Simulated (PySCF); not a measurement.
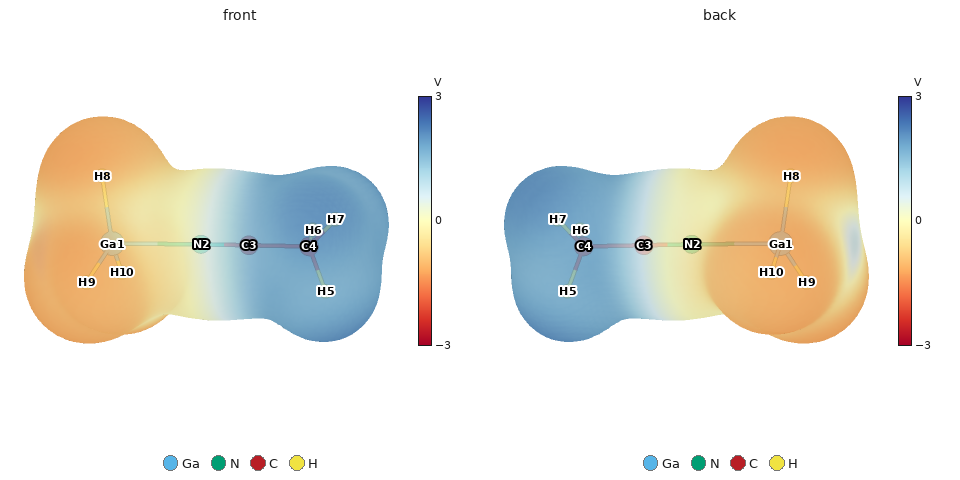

C2H6GaN (Ga(NCMe)H3). The molecular electrostatic potential painted on the density surface at 0.002 e/bohr³, seen from the front and from behind; red is negative and blue positive.

Geometry: PBE0-D3(BJ)/def2-SVP.

The calculation used PBE0/def2-SVPD, SCF density, gas phase in PySCF 2.14.0.

Input

```
{"job": {"kind": "uv", "xc": "PBE0", "basis": "def2-SVPD", "ip": false, "nstates": 15}, "charge": 0, "multiplicity": 1}
Ga     0.011522    -0.008614    -2.486459
N      0.025845    -0.001727    -0.346578
C      0.019083    -0.004673     0.804994
C      0.011472    -0.007561     2.252127
H     -1.023627    -0.062356     2.618946
H      0.479445     0.912639     2.629604
H      0.573187    -0.875068     2.626696
H      1.575005    -0.004860    -2.709452
H     -0.778107     1.342607    -2.699880
H     -0.769165    -1.367136    -2.685590
```

Command:

```sh
OMP_NUM_THREADS=1 python probes_run.py task.json out
```

Question: Where is the surface potential most negative and most positive?

Answer: The most negative region (about −1.2 V, or −28 kcal/mol for a unit charge) lies over H8, H9 and H10, the most positive (about +2.1 V, or +48 kcal/mol for a unit charge) over H5, H6 and H7.

Question: How polar is the molecule by this calculation?

Answer: Its dipole moment is 7.64 D.

The TDDFT PBE0/def2-SVPD run behind this (10 atoms in its input) took 58 s of wall time on one thread of Intel Xeon at 2.5 GHz, with a peak memory of 0.65 GiB. The host was shared with other jobs.
